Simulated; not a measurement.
## C3H7B (charge +1): geometry relaxation (part 1 of 2)

- system: C3H7B, charge +1, multiplicity 2
- method: B3LYP/def2-SVP, UKS

The geometry comes from this level: PBE0-D4/def2-TZVP. Figures and captions count atoms from 1; the log counts them from 0 in places.

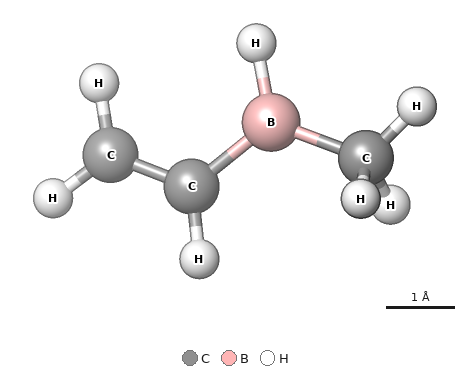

Figure 1. The starting structure (ball-and-stick view, seen at a tilt). Bond lengths as drawn: B–C 1.54 to 1.56 Å, B–H 1.20 Å, C–C 1.34 Å and C–H 1.09 to 1.10 Å.

**Input file**
```yaml
crystal:
  periodic: [false, false, false]
  atoms:
    - {symbol: C, position_ang: [-1.811200, 0.396800, 0.970100]}
    - {symbol: C, position_ang: [-0.942800, -0.124700, 0.097600]}
    - {symbol: B, position_ang: [0.556800, 0.239600, 0.148600]}
    - {symbol: C, position_ang: [1.587000, -0.368900, -0.853000]}
    - {symbol: H, position_ang: [-2.871700, 0.158400, 0.964800]}
    - {symbol: H, position_ang: [-1.475800, 1.092700, 1.734300]}
    - {symbol: H, position_ang: [-1.331100, -0.818800, -0.648500]}
    - {symbol: H, position_ang: [0.894500, 1.017600, 1.001800]}
    - {symbol: H, position_ang: [1.279900, -0.144300, -1.882900]}
    - {symbol: H, position_ang: [2.618100, -0.040700, -0.722200]}
    - {symbol: H, position_ang: [1.561700, -1.464800, -0.790200]}
basis:
  gaussian:
    orbitals: def2-SVP
total_charge: 1
magnetization:
  spin_polarized: true
  initial_magnetization: 1
hamiltonian:
  xc: {name: B3LYP}
relax: {}
```

Machine: 1 thread of Arm Neoverse V1, 24 GiB of memory available, shared host.

Run as:
```bash
dft run job.yaml --threads 1 --pin off --max-ram 3480MiB --events-out events.jsonl --progress --plain --runs-dir runs
```

**Log**
```
The last accepted step is kept in runs//last_step.txt (removed where the run ends without a failure and the disk answers)
Functional definition: B3LYP
  name "B3LYP"
  parameter a0 = 0.2
  parameter ax = 0.72
  parameter ac = 0.81
  exchange = (1 - a0 - ax)*slater_x + ax*b88_x + a0*exact_x
  correlation = (1 - ac)*vwn_rpa_c + ac*lyp_c
1046 factors; integrals over basis functions are off by at most 4.1e-4 eV
mean field evaluation 1: about -3874.3657 eV, gradient 5.0e1 eV
mean field evaluation 2: about -3866.8267 eV, gradient 6.0e1 eV
mean field evaluation 4: about -3885.9283 eV, gradient 1.6e1 eV
mean field evaluation 8: about -3887.6808 eV, gradient 4.7e-1 eV
mean field evaluation 16: about -3887.7238 eV, gradient 2.5e-2 eV
mean field evaluation 32: about -3887.7239 eV, gradient 2.5e-5 eV
mean field -3887.72388225 eV, -142.8712174789 hartree, gradient 2.2e-5 eV, S^2 0.756313; 5 other end points of the search recorded, 0 dependent functions left out
the calculation of the forces begins
reference -3887.72412824 eV, -142.8712265188 hartree; 15, 14 occupied and 76, 77 virtual orbitals, 1046 factors
relax step   1: F+E_penalty+E_count = -3887.72388225 eV  Δ(F+E_penalty+E_count) = +0.000e0 eV  max|allowed force component| = 2.478e0 eV/Å  Δτ_max = 0.0000 Å  (140 SCF iters, accepted)
these checks for a lower state are left out or cut short: starts, cluster_reference, orbital_swaps, neighbouring_geometries, increment
1046 factors; integrals over basis functions are off by at most 4.3e-4 eV
mean field evaluation 64: about -3888.0981 eV, gradient 1.5e-4 eV
mean field -3888.09806510 eV, -142.8849684450 hartree, gradient 2.2e-5 eV, S^2 0.757312; 1 other end points of the search recorded, 0 dependent functions left out
[... from here on the field's lines of each further geometry are left out, up to the last ...]
relax step   2: F+E_penalty+E_count = -3888.09806510 eV  Δ(F+E_penalty+E_count) = -3.742e-1 eV  max|allowed force component| = 6.542e-1 eV/Å  Δτ_max = 0.1947 Å  (50 SCF iters, accepted)
relax step   3: F+E_penalty+E_count = -3888.26032654 eV  Δ(F+E_penalty+E_count) = -1.623e-1 eV  max|allowed force component| = 1.030e0 eV/Å  Δτ_max = 0.1949 Å  (35 SCF iters, accepted)
relax step   4: F+E_penalty+E_count = -3888.35870790 eV  Δ(F+E_penalty+E_count) = -9.838e-2 eV  max|allowed force component| = 1.443e0 eV/Å  Δτ_max = 0.1948 Å  (33 SCF iters, accepted)
relax step   5: F+E_penalty+E_count = -3888.50775805 eV  Δ(F+E_penalty+E_count) = -1.491e-1 eV  max|allowed force component| = 9.945e-1 eV/Å  Δτ_max = 0.1931 Å  (33 SCF iters, accepted)
relax step   6: F+E_penalty+E_count = -3888.61024784 eV  Δ(F+E_penalty+E_count) = -1.025e-1 eV  max|allowed force component| = 6.373e-1 eV/Å  Δτ_max = 0.1991 Å  (33 SCF iters, accepted)
relax step   7: F+E_penalty+E_count = -3888.67472962 eV  Δ(F+E_penalty+E_count) = -6.448e-2 eV  max|allowed force component| = 3.214e-1 eV/Å  Δτ_max = 0.1990 Å  (32 SCF iters, accepted)
relax step   8: F+E_penalty+E_count = -3888.71792784 eV  Δ(F+E_penalty+E_count) = -4.320e-2 eV  max|allowed force component| = 3.070e-1 eV/Å  Δτ_max = 0.1953 Å  (32 SCF iters, accepted)
relax step   9: F+E_penalty+E_count = -3888.72565994 eV  Δ(F+E_penalty+E_count) = -7.732e-3 eV  max|allowed force component| = 4.755e-1 eV/Å  Δτ_max = 0.1998 Å  (33 SCF iters, accepted)
relax step  10: F+E_penalty+E_count = -3888.74138762 eV  Δ(F+E_penalty+E_count) = -1.573e-2 eV  max|allowed force component| = 1.508e-1 eV/Å  Δτ_max = 0.0587 Å  (32 SCF iters, accepted)
relax step  11: F+E_penalty+E_count = -3888.74219686 eV  Δ(F+E_penalty+E_count) = -8.092e-4 eV  max|allowed force component| = 2.174e-1 eV/Å  Δτ_max = 0.0468 Å  (34 SCF iters, accepted)
relax step  12: F+E_penalty+E_count = -3888.74524481 eV  Δ(F+E_penalty+E_count) = -3.048e-3 eV  max|allowed force component| = 9.171e-2 eV/Å  Δτ_max = 0.0247 Å  (34 SCF iters, accepted)
relax step  13: F+E_penalty+E_count = -3888.74576671 eV  Δ(F+E_penalty+E_count) = -5.219e-4 eV  max|allowed force component| = 2.817e-2 eV/Å  Δτ_max = 0.0101 Å  (27 SCF iters, accepted)
relax step  14: F+E_penalty+E_count = -3888.74585246 eV  Δ(F+E_penalty+E_count) = -8.575e-5 eV  max|allowed force component| = 1.330e-2 eV/Å  Δτ_max = 0.0037 Å  (27 SCF iters, accepted)
the calculation of the forces begins
reference -3888.74612779 eV, -142.9087843095 hartree; 15, 14 occupied and 76, 77 virtual orbitals, 1046 factors
relax step  15: F+E_penalty+E_count = -3888.74588205 eV  Δ(F+E_penalty+E_count) = -2.960e-5 eV  max|allowed force component| = 7.208e-3 eV/Å  Δτ_max = 0.0038 Å  (26 SCF iters, accepted)
1046 factors; integrals over basis functions are off by at most 5.1e-4 eV
mean field evaluation 160: about -3877.6614 eV, gradient 4.6e1 eV
```

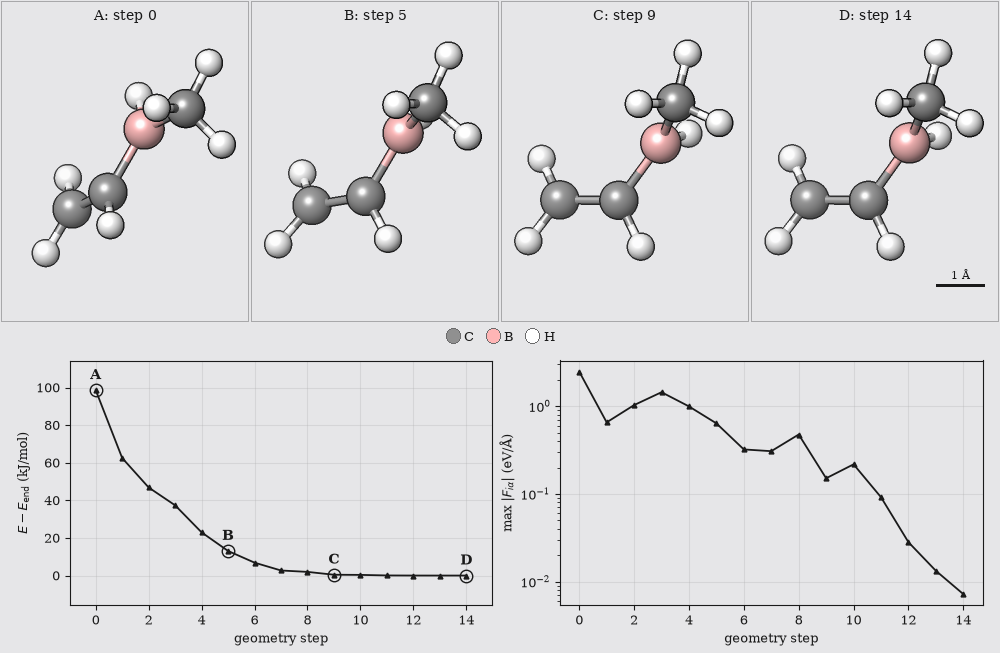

Figure 2. Frames of the relaxation (ball-and-stick view, seen at a tilt) above the curves, on which the letters mark them (the first geometry is step 0 here and step 1 in the log).

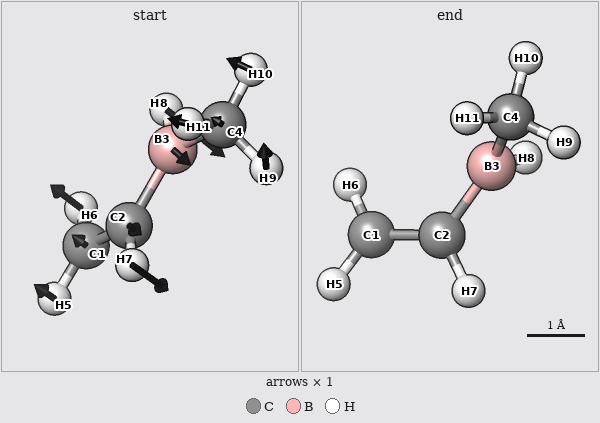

Figure 3. Before (left) and after (right) the relaxation, at one scale (ball-and-stick view, seen at a tilt). The black arrows give the displacements, at true length. The atom that moves furthest after the best rigid fit is H8 (1.34 Å). By element the largest moves are H 1.34 Å, B 0.45 Å, C 0.38 Å. Among the contacts that change: C1–C2 1.337 → 1.387 Å, B3–H8 1.203 → 1.250 Å, B3–C4 1.560 → 1.531 Å, C4–H9 1.098 → 1.113 Å. Among the angles that change: C2–B3–H8 116.7° → 100.0°, C2–B3–C4 121.9° → 138.5°, B3–C2–H7 121.2° → 114.8°. The energy falls by 98.6 kJ/mol in 14 geometry steps. The largest force component goes from 2.5 to 0.0072 eV/Å. (Atoms are counted from 1 in the order of the input.)

```
mean field -3888.74588205 eV, -142.9087752788 hartree, gradient 2.5e-5 eV, S^2 0.757635; 1 other end points of the search recorded, 0 dependent functions left out
the calculation of the forces begins
reference -3888.74612779 eV, -142.9087843095 hartree; 15, 14 occupied and 76, 77 virtual orbitals, 1046 factors
Total energy: -3888.74612779 eV, -142.9087843095 hartree
Atom 0 at    -1.719312     0.136613     1.167248 Å, force    -0.002991     0.002482    -0.001120 eV/Å
Atom 1 at    -1.054048     0.231358    -0.045971 Å, force     0.007093     0.002236     0.007208 eV/Å
Atom 2 at     0.459007     0.347477    -0.259956 Å, force    -0.003032    -0.004206    -0.003410 eV/Å
Atom 3 at     1.634148    -0.554458    -0.647639 Å, force    -0.000985    -0.002028    -0.001222 eV/Å
Atom 4 at    -2.753058    -0.231536     1.209775 Å, force    -0.001359     0.000169    -0.000417 eV/Å
Atom 5 at    -1.238991     0.387478     2.121301 Å, force     0.001339    -0.001807     0.001178 eV/Å
Atom 6 at    -1.659626     0.308680    -0.967904 Å, force    -0.001561    -0.001848    -0.003025 eV/Å
Atom 7 at     0.600723     1.583082    -0.137618 Å, force    -0.000592     0.003184    -0.000015 eV/Å
Atom 8 at     1.738652    -0.421940    -1.748142 Å, force     0.001277     0.000640     0.000826 eV/Å
Atom 9 at     2.593247    -0.219979    -0.222032 Å, force     0.000169     0.000704     0.000837 eV/Å
Atom 10 at     1.464656    -1.623874    -0.448661 Å, force     0.000644     0.000475    -0.000840 eV/Å
Dipole moment:    -0.398809     0.107647     0.123432 e Å
```

**Trajectory as extended XYZ (Å, eV, eV/Å), 15 frames, from step=1 to step=15**
```
11
Properties=species:S:1:pos:R:3:forces:R:3 step=1 energy=-3887.72388
C    -1.8112    0.3968    0.9701   -2.4541   1.1276   2.4778
C    -0.9428   -0.1247    0.0976    1.3916  -1.6131  -1.8016
B     0.5568    0.2396    0.1486    1.4290  -0.5569  -1.0205
C     1.5870   -0.3689   -0.8530    0.1608  -0.1481   1.3576
H    -2.8717    0.1584    0.9648   -0.3819  -0.1674   0.0598
H    -1.4758    1.0927    1.7343    0.0303   0.3867   0.2126
H    -1.3311   -0.8188   -0.6485   -0.1457   0.2230  -0.6779
H     0.8945    1.0176    1.0018    0.1018   0.5872   0.0517
H     1.2799   -0.1443   -1.8829   -0.4246   0.3617  -0.5585
H     2.6181   -0.0407   -0.7222    0.2885   0.1451  -0.0842
H     1.5617   -1.4648   -0.7902    0.0042  -0.3458  -0.0167
11
Properties=species:S:1:pos:R:3:forces:R:3 step=2 energy=-3888.09807
C    -1.8417    0.3465    1.0478   -0.4410   0.3011   0.0185
C    -0.9402   -0.1720    0.1283   -0.1974   0.1103  -0.3982
B     0.5890    0.2015    0.1425    0.6254  -0.6542  -0.6067
C     1.6276   -0.4066   -0.8279    0.0142  -0.1744   0.5287
H    -2.9141    0.1315    1.0103   -0.0826  -0.3620   0.2295
H    -1.5238    1.1250    1.7550    0.0048  -0.0873   0.0447
H    -1.3684   -0.6803   -0.7801    0.2425   0.5231   0.4172
H     0.9062    1.1001    0.9136   -0.2028   0.2419  -0.1495
H     1.2619   -0.1510   -1.8516   -0.1003   0.1502  -0.0008
H     2.6577   -0.0422   -0.7365    0.0578   0.0246  -0.0411
H     1.6111   -1.5095   -0.7809    0.0794  -0.0732  -0.0425
11
Properties=species:S:1:pos:R:3:forces:R:3 step=3 energy=-3888.26033
C    -1.8801    0.3826    1.0420    0.2106  -0.9559  -0.0720
C    -0.9570   -0.0965    0.0917   -1.0295   0.5311   0.1639
B     0.6127    0.1696    0.1235    0.2524   0.2456  -0.3479
C     1.6657   -0.4586   -0.8007   -0.2237  -0.3071   0.2003
H    -2.9247   -0.0178    1.1352    0.7069   0.2243  -0.1881
H    -1.5687    1.1172    1.8073   -0.1219  -0.0185  -0.2707
H    -1.3913   -0.5238   -0.8656    0.3671   0.4739   0.6324
H     0.8843    1.1823    0.7999   -0.2953  -0.1986  -0.2680
H     1.2814   -0.1694   -1.8189    0.0639  -0.0073   0.1972
H     2.6945   -0.0782   -0.7208   -0.0513  -0.0369   0.0562
H     1.6485   -1.5644   -0.7730    0.1210   0.0494  -0.1033
```

Timing: the run behind this (11 atoms in its input) took 98 s on one thread of Arm Neoverse V1. The machine was shared, and the program was a development build.
